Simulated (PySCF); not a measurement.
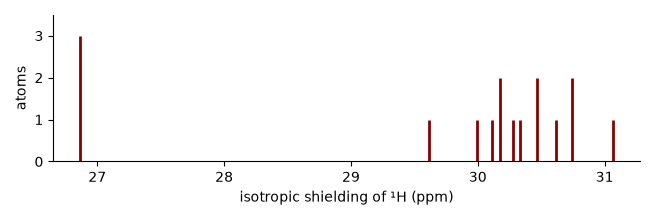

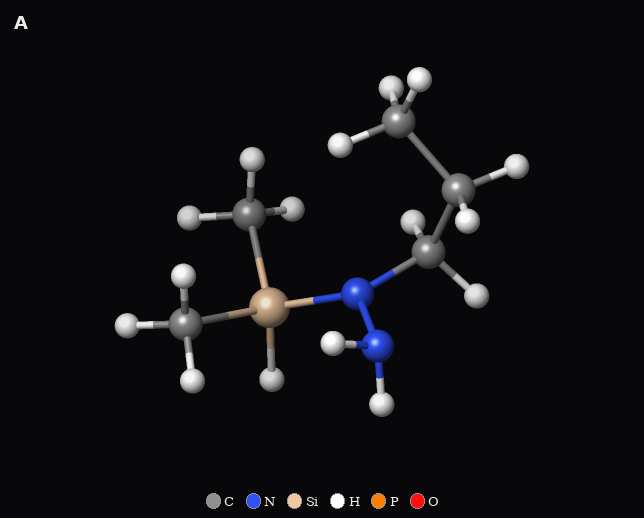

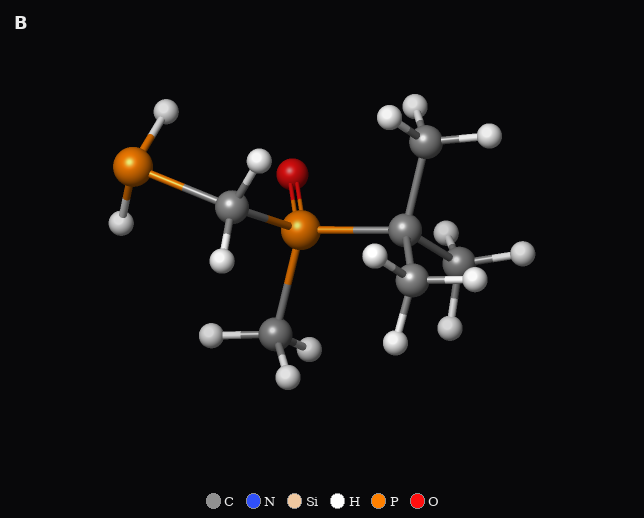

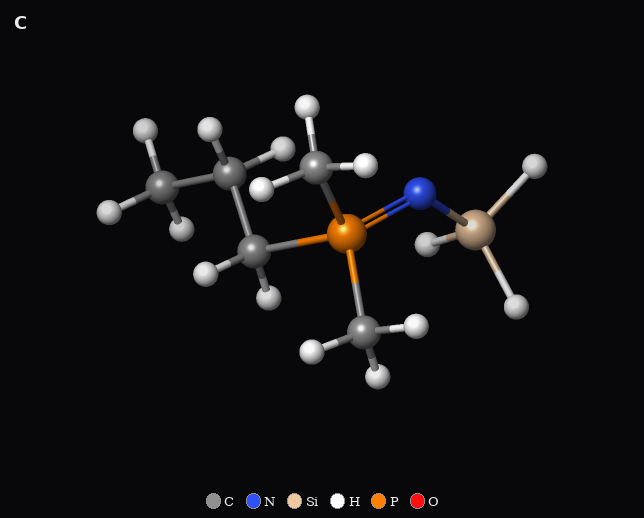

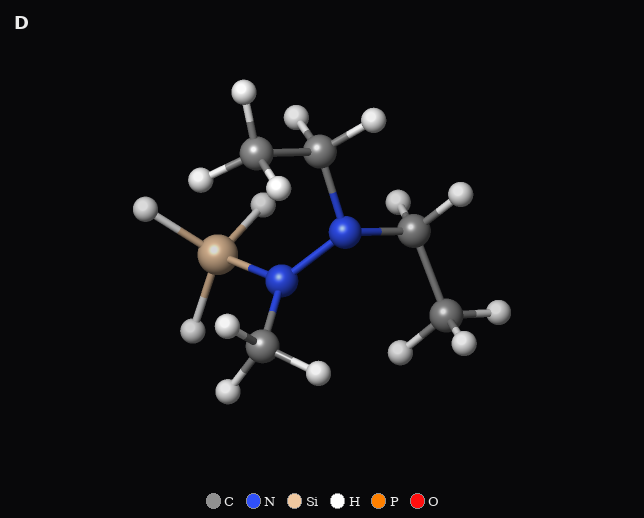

The sticks are computed shieldings of one of the molecules, for one fixed geometry (GFN2-xTB) with near-equal lines merged to their mean. Low shielding means a high chemical shift. Method: GIAO PBE0/pcSseg-1 NMR shielding, non-relativistic, gas phase (PySCF 2.14.0).

### Which molecule gives this pattern?

C, `CCCP(C)(C)=N[SiH3]`. Its 16 H atoms give lines at 26.86 (3 atoms), 29.61, 30.00, 30.11, 30.18 (2 atoms), 30.28, 30.34, 30.47 (2 atoms), 30.62, 30.74 (2 atoms), 31.07 ppm.

The geometry is semi-empirical. Around P, Si such bond lengths and angles can be off by a tenth of an ångström or more and by several degrees, and values that hang on the shape move with them.

Cost: 4 timed runs behind this (PBE0/pcSseg-1 NMR shielding; inputs of 24 to 25 atoms) took 49 to 79 s of wall time each, on one thread of Arm Neoverse V1. The hosts were shared with other jobs, which can slow a run.
